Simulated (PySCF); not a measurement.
```xyz
18

C     2.7078    1.9079    0.1571
C     2.5465    0.7763   -0.2368
B     2.3173   -0.6251   -0.6956
Si    0.7768   -1.6406   -0.0118
B    -0.7361   -1.2604   -1.2070
C    -1.6969   -0.0787   -0.9833
C    -1.2119    1.2075   -0.3234
C    -2.1370    0.3273    0.4187
H     2.8548    2.8930    0.4962
H     3.0362   -1.0614   -1.5147
H     1.0741   -3.0905    0.0664
H     0.5059   -1.3206    1.4128
H    -0.8945   -1.9067   -2.1770
H    -2.4686    0.0956   -1.7299
H    -0.1801    1.2562   -0.0094
H    -1.5882    2.1357   -0.7280
H    -3.1655    0.6335    0.5403
H    -1.7495   -0.2427    1.2487
```

Geometry: GFN2-xTB.

Theory: PBE0/pcSseg-1, SCF density, gas phase, non-relativistic in PySCF 2.14.0.

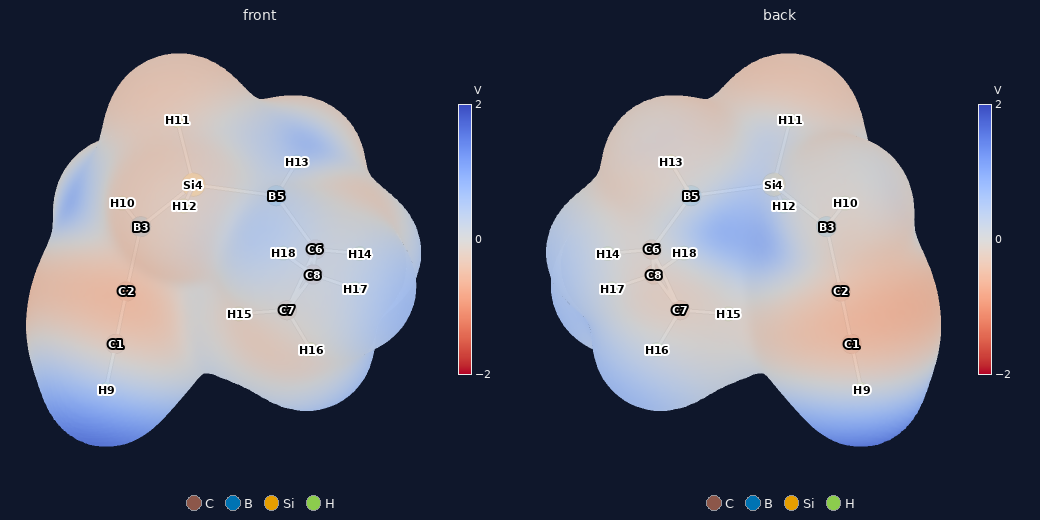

C$_{5}$H$_{10}$B$_{2}$Si. The electrostatic potential painted on the density surface at 0.001 e/bohr³, seen from the front and from behind; the colour scale runs from red (negative) to blue (positive).

> Which sites attract a positive test charge, and which a negative one?

A positive charge is drawn to the negative regions and a negative charge to the positive ones. The most negative region (about −0.6 V) lies over C1 and C2, the most positive (about +1.5 V) over H9.

> How polar is the molecule by this calculation?

Its dipole moment is 2.22 D.

Time and hardware: the PBE0/pcSseg-1 NMR shielding run behind this (18 atoms in its input) took 72 s (wall time) on one thread of Arm Neoverse N1, with a peak memory of 0.88 GiB. The host was shared, so the time is rough.
